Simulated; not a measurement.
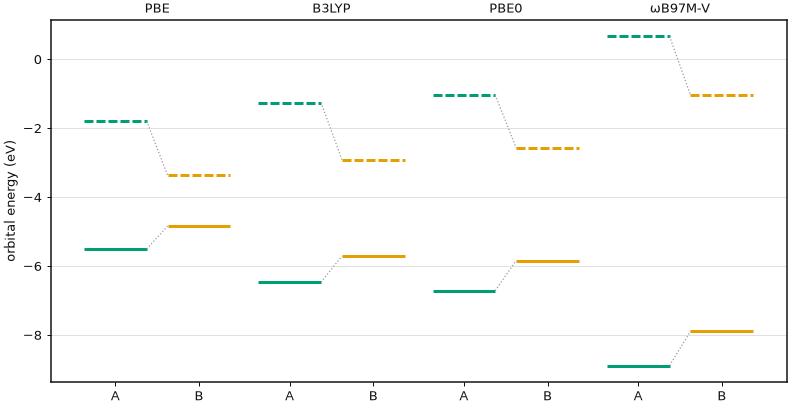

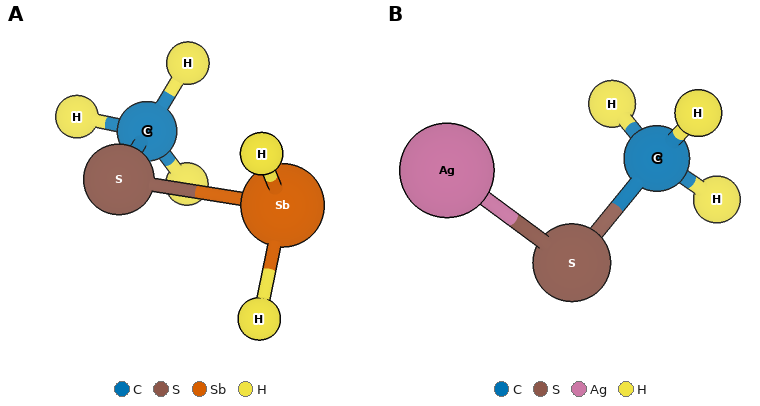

One change: A, CH₅SSb (SMILES C[S][SbH2]), becomes B, CH₃AgS (SMILES C[S][Ag]). SbH₂ on S is replaced by Ag. HOMO (solid) and LUMO (dashed) computed in def2-TZVPP at PBE0-D4/def2-TZVP geometries, both minima by their frequencies, gas phase. Empty levels above zero depend strongly on the basis.

> What does the change do to HOMO and LUMO?

PBE: the HOMO rises by 0.66 eV, the LUMO falls by 1.57 eV, and the separation goes from 3.71 to 1.47 eV. B3LYP: the HOMO rises by 0.76 eV, the LUMO falls by 1.66 eV, and the separation goes from 5.21 to 2.80 eV. PBE0: the HOMO rises by 0.87 eV, the LUMO falls by 1.53 eV, and the separation goes from 5.67 to 3.27 eV. ωB97M-V: the HOMO rises by 0.99 eV, the LUMO falls by 1.71 eV, and the separation goes from 9.55 to 6.85 eV.

> Do the functionals agree on the effect?

They agree on the direction for both levels; the HOMO shift lies between 0.66 and 0.99 eV and the LUMO shift between −1.71 and −1.53 eV, while the separations themselves differ by up to 5.8 eV between functionals.

Caveats: core potentials past krypton; spin-orbit coupling is left out, and with Sb it can shift these values.
